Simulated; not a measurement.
## Molecular dynamics of SiNH6F (part 1 of 3)

The run: molecular dynamics of SiNH6F. Method and program: RKS PBE/6-31G*.

It belongs to a series of runs on one base structure; here: dynamics from the highest image of the converged band. Figures and captions count atoms from 1; the log counts them from 0 in places.

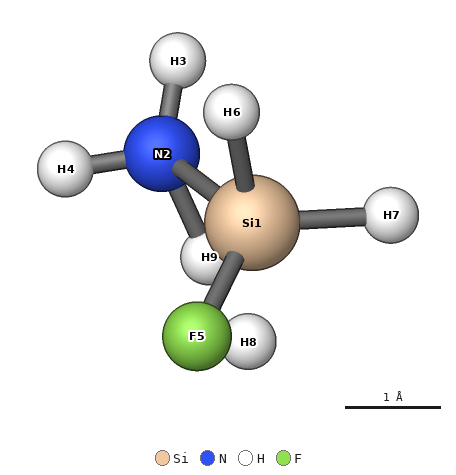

**Figure 1.** The input geometry (ball-and-stick view, seen at a tilt; atoms are numbered from 1 in the order of the input). Bond lengths as drawn: F–Si 1.63 Å, H–N 1.03 to 1.25 Å, H–Si 1.50 to 1.51 Å and N–Si 1.91 Å.

Summary:

| quantity | value |
| --- | --- |
| outcome | finished |
| mean temperature over the second half | 1589 K |
| trajectory | 200 steps, 100 fs |
| ensemble | nve |
| temperature in the input | 300.0 K |
| time step | 0.5 fs |
| potential energy (last step) | −12173.2268 eV |
| mean-field energy (last step) | −12173.2268 eV |
| largest force (length of the vector) (last step) | 2.983 eV/Å |
| hardware | 1 thread of Arm Neoverse V2, 24 GiB of memory available, shared host |
| wall time | 4.4 min |
| peak memory | 0.11 GiB |

Notes:

So short a trajectory is not equilibrated.

Input:
```yaml
crystal:
  periodic: [false, false, false]
  atoms:
    - { symbol: Si, position_ang: [0.127869, -0.061368, 0.11059] }
    - { symbol: "N", position_ang: [0.02123, -0.285606, 2.005581] }
    - { symbol: H, position_ang: [-0.888438, -0.171878, 2.479987] }
    - { symbol: H, position_ang: [0.732622, 0.250203, 2.520045] }
    - { symbol: F, position_ang: [1.473611, 0.4458, -0.666684] }
    - { symbol: H, position_ang: [-0.671295, 1.223079, 0.03311] }
    - { symbol: H, position_ang: [-0.777012, -1.085408, -0.499908] }
    - { symbol: H, position_ang: [1.133066, -1.523628, 0.59572] }
    - { symbol: H, position_ang: [0.620147, -1.293393, 1.557762] }
basis:
  gaussian: { orbitals: "6-31G*" }
hamiltonian:
  xc: pbe
md:
  timestep: 0.5
  n_steps: 200
  ensemble: nve
  temperature: 300.0
  initial_velocities: maxwell_boltzmann
  seed: 10344
```

Command:
```bash
dft run input.yaml --threads 1 --pin off --max-ram 2048MiB --backend cpu --events-out ev --progress --plain --runs-dir out
```

Output:
```
Engine: dft, aarch64-unknown-linux-gnu
Functional definition: PBE
  parameter kappa = 0.804
  parameter beta = 0.06672455060314922
  exchange = pbe_x(kappa = kappa, mu = beta*pi^2/3)
  correlation = pbe_c(beta = beta)
790 factors; their error is unknown
mean field evaluation 1: about -12166.0599 eV, gradient 5.8e1 eV
mean field evaluation 2: about -12150.5066 eV, gradient 1.0e2 eV
mean field evaluation 4: about -12172.1101 eV, gradient 2.6e0 eV
mean field evaluation 8: about -12172.0776 eV, gradient 1.7e-1 eV
mean field evaluation 16: about -12172.0776 eV, gradient 1.2e-5 eV
mean field -12172.07761753 eV, -447.3156019138 hartree, gradient 1.2e-5 eV, S^2 0.000000; 0 other end points of the search recorded, 0 dependent functions left out
the calculation of the forces begins
reference -12172.07764905 eV, -447.3156030722 hartree; 18, 18 occupied and 43, 43 virtual orbitals, 790 factors
md step     0: t =     0.00 fs  T =   300.0 K  F+E_penalty+E_count = -12172.07761753 eV  E_kin = 0.271446 eV  conserved = -12171.80617154 eV  (25 SCF iters)
these checks for a lower state are left out or cut short: starts, cluster_reference, orbital_swaps, neighbouring_geometries, increment
790 factors; their error is unknown
mean field -12172.07251217 eV, -447.3154142953 hartree, gradient 1.2e-5 eV, S^2 0.000000; 0 other end points of the search recorded, 0 dependent functions left out
the calculation of the forces begins
reference -12172.07254368 eV, -447.3154154530 hartree; 18, 18 occupied and 43, 43 virtual orbitals, 790 factors
md step     1: t =     0.50 fs  T =   294.5 K  F+E_penalty+E_count = -12172.07251217 eV  E_kin = 0.266437 eV  conserved = -12171.80607485 eV  (28 SCF iters)
[... from here on the SCF iterations and repeated set-up lines of each step are left out, up to the last step ...]
md step     2: t =     1.00 fs  T =   279.8 K  F+E_penalty+E_count = -12172.05902595 eV  E_kin = 0.253176 eV  conserved = -12171.80584946 eV  (29 SCF iters)
md step     3: t =     1.50 fs  T =   259.8 K  F+E_penalty+E_count = -12172.04065986 eV  E_kin = 0.235079 eV  conserved = -12171.80558088 eV  (30 SCF iters)
md step     4: t =     2.00 fs  T =   239.0 K  F+E_penalty+E_count = -12172.02163775 eV  E_kin = 0.216288 eV  conserved = -12171.80534990 eV  (28 SCF iters)
md step     5: t =     2.50 fs  T =   221.5 K  F+E_penalty+E_count = -12172.00562041 eV  E_kin = 0.200407 eV  conserved = -12171.80521314 eV  (28 SCF iters)
md step     6: t =     3.00 fs  T =   209.5 K  F+E_penalty+E_count = -12171.99479077 eV  E_kin = 0.189596 eV  conserved = -12171.80519485 eV  (29 SCF iters)
md step     7: t =     3.50 fs  T =   203.5 K  F+E_penalty+E_count = -12171.98946056 eV  E_kin = 0.184175 eV  conserved = -12171.80528527 eV  (29 SCF iters)
md step     8: t =     4.00 fs  T =   202.0 K  F+E_penalty+E_count = -12171.98822356 eV  E_kin = 0.182778 eV  conserved = -12171.80544545 eV  (29 SCF iters)
md step     9: t =     4.50 fs  T =   202.2 K  F+E_penalty+E_count = -12171.98859321 eV  E_kin = 0.182980 eV  conserved = -12171.80561311 eV  (29 SCF iters)
md step    10: t =     5.00 fs  T =   201.5 K  F+E_penalty+E_count = -12171.98801003 eV  E_kin = 0.182296 eV  conserved = -12171.80571433 eV  (29 SCF iters)
md step    11: t =     5.50 fs  T =   198.2 K  F+E_penalty+E_count = -12171.98501105 eV  E_kin = 0.179325 eV  conserved = -12171.80568591 eV  (29 SCF iters)
md step    12: t =     6.00 fs  T =   193.1 K  F+E_penalty+E_count = -12171.98018911 eV  E_kin = 0.174679 eV  conserved = -12171.80551040 eV  (30 SCF iters)
md step    13: t =     6.50 fs  T =   189.2 K  F+E_penalty+E_count = -12171.97640508 eV  E_kin = 0.171157 eV  conserved = -12171.80524762 eV  (29 SCF iters)
md step    14: t =     7.00 fs  T =   191.0 K  F+E_penalty+E_count = -12171.97782013 eV  E_kin = 0.172794 eV  conserved = -12171.80502574 eV  (30 SCF iters)
md step    15: t =     7.50 fs  T =   202.2 K  F+E_penalty+E_count = -12171.98793256 eV  E_kin = 0.182960 eV  conserved = -12171.80497274 eV  (29 SCF iters)
md step    16: t =     8.00 fs  T =   223.8 K  F+E_penalty+E_count = -12172.00766555 eV  E_kin = 0.202539 eV  conserved = -12171.80512623 eV  (29 SCF iters)
md step    17: t =     8.50 fs  T =   253.5 K  F+E_penalty+E_count = -12172.03481787 eV  E_kin = 0.229416 eV  conserved = -12171.80540209 eV  (25 SCF iters)
md step    18: t =     9.00 fs  T =   287.0 K  F+E_penalty+E_count = -12172.06532250 eV  E_kin = 0.259668 eV  conserved = -12171.80565441 eV  (28 SCF iters)
md step    19: t =     9.50 fs  T =   320.2 K  F+E_penalty+E_count = -12172.09545083 eV  E_kin = 0.289682 eV  conserved = -12171.80576868 eV  (27 SCF iters)
md step    20: t =    10.00 fs  T =   351.3 K  F+E_penalty+E_count = -12172.12358603 eV  E_kin = 0.317872 eV  conserved = -12171.80571382 eV  (27 SCF iters)
md step    21: t =    10.50 fs  T =   381.5 K  F+E_penalty+E_count = -12172.15074740 eV  E_kin = 0.345212 eV  conserved = -12171.80553568 eV  (27 SCF iters)
md step    22: t =    11.00 fs  T =   414.0 K  F+E_penalty+E_count = -12172.17990710 eV  E_kin = 0.374584 eV  conserved = -12171.80532308 eV  (27 SCF iters)
md step    23: t =    11.50 fs  T =   452.5 K  F+E_penalty+E_count = -12172.21459717 eV  E_kin = 0.409421 eV  conserved = -12171.80517613 eV  (27 SCF iters)
md step    24: t =    12.00 fs  T =   499.7 K  F+E_penalty+E_count = -12172.25732593 eV  E_kin = 0.452145 eV  conserved = -12171.80518082 eV  (27 SCF iters)
md step    25: t =    12.50 fs  T =   555.7 K  F+E_penalty+E_count = -12172.30823444 eV  E_kin = 0.502849 eV  conserved = -12171.80538530 eV  (26 SCF iters)
md step    26: t =    13.00 fs  T =   617.4 K  F+E_penalty+E_count = -12172.36438799 eV  E_kin = 0.558612 eV  conserved = -12171.80577567 eV  (27 SCF iters)
md step    27: t =    13.50 fs  T =   678.3 K  F+E_penalty+E_count = -12172.42005017 eV  E_kin = 0.613783 eV  conserved = -12171.80626676 eV  (27 SCF iters)
md step    28: t =    14.00 fs  T =   730.9 K  F+E_penalty+E_count = -12172.46803844 eV  E_kin = 0.661316 eV  conserved = -12171.80672243 eV  (26 SCF iters)
md step    29: t =    14.50 fs  T =   767.9 K  F+E_penalty+E_count = -12172.50182936 eV  E_kin = 0.694828 eV  conserved = -12171.80700130 eV  (25 SCF iters)
md step    30: t =    15.00 fs  T =   785.5 K  F+E_penalty+E_count = -12172.51772165 eV  E_kin = 0.710717 eV  conserved = -12171.80700444 eV  (26 SCF iters)
md step    31: t =    15.50 fs  T =   784.2 K  F+E_penalty+E_count = -12172.51629910 eV  E_kin = 0.709580 eV  conserved = -12171.80671902 eV  (27 SCF iters)
md step    32: t =    16.00 fs  T =   769.6 K  F+E_penalty+E_count = -12172.50255615 eV  E_kin = 0.696320 eV  conserved = -12171.80623605 eV  (27 SCF iters)
md step    33: t =    16.50 fs  T =   750.1 K  F+E_penalty+E_count = -12172.48441076 eV  E_kin = 0.678679 eV  conserved = -12171.80573154 eV  (27 SCF iters)
md step    34: t =    17.00 fs  T =   734.5 K  F+E_penalty+E_count = -12172.46996878 eV  E_kin = 0.664580 eV  conserved = -12171.80538862 eV  (27 SCF iters)
md step    35: t =    17.50 fs  T =   728.8 K  F+E_penalty+E_count = -12172.46472460 eV  E_kin = 0.659423 eV  conserved = -12171.80530119 eV  (27 SCF iters)
md step    36: t =    18.00 fs  T =   734.6 K  F+E_penalty+E_count = -12172.47013554 eV  E_kin = 0.664708 eV  conserved = -12171.80542800 eV  (25 SCF iters)
md step    37: t =    18.50 fs  T =   750.0 K  F+E_penalty+E_count = -12172.48422066 eV  E_kin = 0.678580 eV  conserved = -12171.80564038 eV  (27 SCF iters)
md step    38: t =    19.00 fs  T =   771.1 K  F+E_penalty+E_count = -12172.50351349 eV  E_kin = 0.697702 eV  conserved = -12171.80581122 eV  (27 SCF iters)
md step    39: t =    19.50 fs  T =   794.8 K  F+E_penalty+E_count = -12172.52505839 eV  E_kin = 0.719185 eV  conserved = -12171.80587304 eV  (27 SCF iters)
md step    40: t =    20.00 fs  T =   819.7 K  F+E_penalty+E_count = -12172.54754706 eV  E_kin = 0.741725 eV  conserved = -12171.80582239 eV  (27 SCF iters)
md step    41: t =    20.50 fs  T =   846.3 K  F+E_penalty+E_count = -12172.57146478 eV  E_kin = 0.765768 eV  conserved = -12171.80569709 eV  (27 SCF iters)
md step    42: t =    21.00 fs  T =   876.4 K  F+E_penalty+E_count = -12172.59853220 eV  E_kin = 0.792972 eV  conserved = -12171.80556060 eV  (27 SCF iters)
md step    43: t =    21.50 fs  T =   912.0 K  F+E_penalty+E_count = -12172.63070620 eV  E_kin = 0.825214 eV  conserved = -12171.80549224 eV  (27 SCF iters)
md step    44: t =    22.00 fs  T =   954.2 K  F+E_penalty+E_count = -12172.66893324 eV  E_kin = 0.863366 eV  conserved = -12171.80556768 eV  (27 SCF iters)
md step    45: t =    22.50 fs  T =  1001.5 K  F+E_penalty+E_count = -12172.71198067 eV  E_kin = 0.906157 eV  conserved = -12171.80582330 eV  (27 SCF iters)
md step    46: t =    23.00 fs  T =  1049.6 K  F+E_penalty+E_count = -12172.75589715 eV  E_kin = 0.949676 eV  conserved = -12171.80622094 eV  (27 SCF iters)
md step    47: t =    23.50 fs  T =  1091.9 K  F+E_penalty+E_count = -12172.79462097 eV  E_kin = 0.987978 eV  conserved = -12171.80664310 eV  (27 SCF iters)
md step    48: t =    24.00 fs  T =  1121.6 K  F+E_penalty+E_count = -12172.82177419 eV  E_kin = 1.014837 eV  conserved = -12171.80693715 eV  (27 SCF iters)
md step    49: t =    24.50 fs  T =  1133.9 K  F+E_penalty+E_count = -12172.83299834 eV  E_kin = 1.026019 eV  conserved = -12171.80697888 eV  (27 SCF iters)
md step    50: t =    25.00 fs  T =  1128.5 K  F+E_penalty+E_count = -12172.82783726 eV  E_kin = 1.021108 eV  conserved = -12171.80672975 eV  (27 SCF iters)
md step    51: t =    25.50 fs  T =  1109.6 K  F+E_penalty+E_count = -12172.81028656 eV  E_kin = 1.004022 eV  conserved = -12171.80626427 eV  (27 SCF iters)
md step    52: t =    26.00 fs  T =  1085.1 K  F+E_penalty+E_count = -12172.78761076 eV  E_kin = 0.981861 eV  conserved = -12171.80574943 eV  (27 SCF iters)
md step    53: t =    26.50 fs  T =  1063.6 K  F+E_penalty+E_count = -12172.76775699 eV  E_kin = 0.962383 eV  conserved = -12171.80537439 eV  (27 SCF iters)
md step    54: t =    27.00 fs  T =  1051.3 K  F+E_penalty+E_count = -12172.75646494 eV  E_kin = 0.951210 eV  conserved = -12171.80525455 eV  (27 SCF iters)
md step    55: t =    27.50 fs  T =  1050.1 K  F+E_penalty+E_count = -12172.75550360 eV  E_kin = 0.950127 eV  conserved = -12171.80537625 eV  (25 SCF iters)
md step    56: t =    28.00 fs  T =  1057.9 K  F+E_penalty+E_count = -12172.76284758 eV  E_kin = 0.957220 eV  conserved = -12171.80562735 eV  (27 SCF iters)
md step    57: t =    28.50 fs  T =  1070.4 K  F+E_penalty+E_count = -12172.77438153 eV  E_kin = 0.968506 eV  conserved = -12171.80587545 eV  (27 SCF iters)
md step    58: t =    29.00 fs  T =  1083.0 K  F+E_penalty+E_count = -12172.78596755 eV  E_kin = 0.979937 eV  conserved = -12171.80603061 eV  (27 SCF iters)
md step    59: t =    29.50 fs  T =  1092.9 K  F+E_penalty+E_count = -12172.79491988 eV  E_kin = 0.988861 eV  conserved = -12171.80605869 eV  (27 SCF iters)
md step    60: t =    30.00 fs  T =  1099.3 K  F+E_penalty+E_count = -12172.80062762 eV  E_kin = 0.994663 eV  conserved = -12171.80596511 eV  (27 SCF iters)
md step    61: t =    30.50 fs  T =  1103.8 K  F+E_penalty+E_count = -12172.80449326 eV  E_kin = 0.998706 eV  conserved = -12171.80578741 eV  (27 SCF iters)
md step    62: t =    31.00 fs  T =  1109.3 K  F+E_penalty+E_count = -12172.80930515 eV  E_kin = 1.003706 eV  conserved = -12171.80559957 eV  (27 SCF iters)
md step    63: t =    31.50 fs  T =  1119.0 K  F+E_penalty+E_count = -12172.81802694 eV  E_kin = 1.012520 eV  conserved = -12171.80550738 eV  (27 SCF iters)
md step    64: t =    32.00 fs  T =  1134.5 K  F+E_penalty+E_count = -12172.83214384 eV  E_kin = 1.026534 eV  conserved = -12171.80561000 eV  (27 SCF iters)
md step    65: t =    32.50 fs  T =  1154.1 K  F+E_penalty+E_count = -12172.85018288 eV  E_kin = 1.044246 eV  conserved = -12171.80593678 eV  (27 SCF iters)
md step    66: t =    33.00 fs  T =  1172.6 K  F+E_penalty+E_count = -12172.86735152 eV  E_kin = 1.060950 eV  conserved = -12171.80640143 eV  (27 SCF iters)
md step    67: t =    33.50 fs  T =  1182.7 K  F+E_penalty+E_count = -12172.87691404 eV  E_kin = 1.070092 eV  conserved = -12171.80682214 eV  (27 SCF iters)
md step    68: t =    34.00 fs  T =  1178.1 K  F+E_penalty+E_count = -12172.87296735 eV  E_kin = 1.065963 eV  conserved = -12171.80700441 eV  (27 SCF iters)
md step    69: t =    34.50 fs  T =  1156.6 K  F+E_penalty+E_count = -12172.85337735 eV  E_kin = 1.046542 eV  conserved = -12171.80683551 eV  (27 SCF iters)
md step    70: t =    35.00 fs  T =  1121.8 K  F+E_penalty+E_count = -12172.82141176 eV  E_kin = 1.015057 eV  conserved = -12171.80635438 eV  (27 SCF iters)
md step    71: t =    35.50 fs  T =  1082.3 K  F+E_penalty+E_count = -12172.78503982 eV  E_kin = 0.979282 eV  conserved = -12171.80575760 eV  (27 SCF iters)
md step    72: t =    36.00 fs  T =  1048.3 K  F+E_penalty+E_count = -12172.75385366 eV  E_kin = 0.948535 eV  conserved = -12171.80531842 eV  (27 SCF iters)
md step    73: t =    36.50 fs  T =  1027.4 K  F+E_penalty+E_count = -12172.73488826 eV  E_kin = 0.929652 eV  conserved = -12171.80523591 eV  (28 SCF iters)
md step    74: t =    37.00 fs  T =  1021.3 K  F+E_penalty+E_count = -12172.72959158 eV  E_kin = 0.924075 eV  conserved = -12171.80551643 eV  (26 SCF iters)
md step    75: t =    37.50 fs  T =  1025.3 K  F+E_penalty+E_count = -12172.73369250 eV  E_kin = 0.927706 eV  conserved = -12171.80598642 eV  (28 SCF iters)
md step    76: t =    38.00 fs  T =  1031.5 K  F+E_penalty+E_count = -12172.73978111 eV  E_kin = 0.933357 eV  conserved = -12171.80642388 eV  (28 SCF iters)
md step    77: t =    38.50 fs  T =  1032.3 K  F+E_penalty+E_count = -12172.74073934 eV  E_kin = 0.934064 eV  conserved = -12171.80667516 eV  (28 SCF iters)
md step    78: t =    39.00 fs  T =  1022.9 K  F+E_penalty+E_count = -12172.73222708 eV  E_kin = 0.925537 eV  conserved = -12171.80669021 eV  (28 SCF iters)
md step    79: t =    39.50 fs  T =  1002.5 K  F+E_penalty+E_count = -12172.71361087 eV  E_kin = 0.907119 eV  conserved = -12171.80649221 eV  (28 SCF iters)
md step    80: t =    40.00 fs  T =   974.3 K  F+E_penalty+E_count = -12172.68768402 eV  E_kin = 0.881538 eV  conserved = -12171.80614610 eV  (27 SCF iters)
md step    81: t =    40.50 fs  T =   943.7 K  F+E_penalty+E_count = -12172.65965176 eV  E_kin = 0.853905 eV  conserved = -12171.80574632 eV  (28 SCF iters)
md step    82: t =    41.00 fs  T =   917.5 K  F+E_penalty+E_count = -12172.63560183 eV  E_kin = 0.830189 eV  conserved = -12171.80541243 eV  (27 SCF iters)
md step    83: t =    41.50 fs  T =   901.1 K  F+E_penalty+E_count = -12172.62059461 eV  E_kin = 0.815328 eV  conserved = -12171.80526629 eV  (27 SCF iters)
md step    84: t =    42.00 fs  T =   896.8 K  F+E_penalty+E_count = -12172.61679101 eV  E_kin = 0.811413 eV  conserved = -12171.80537780 eV  (28 SCF iters)
md step    85: t =    42.50 fs  T =   902.6 K  F+E_penalty+E_count = -12172.62243809 eV  E_kin = 0.816730 eV  conserved = -12171.80570816 eV  (28 SCF iters)
md step    86: t =    43.00 fs  T =   913.3 K  F+E_penalty+E_count = -12172.63251175 eV  E_kin = 0.826408 eV  conserved = -12171.80610336 eV  (27 SCF iters)
```
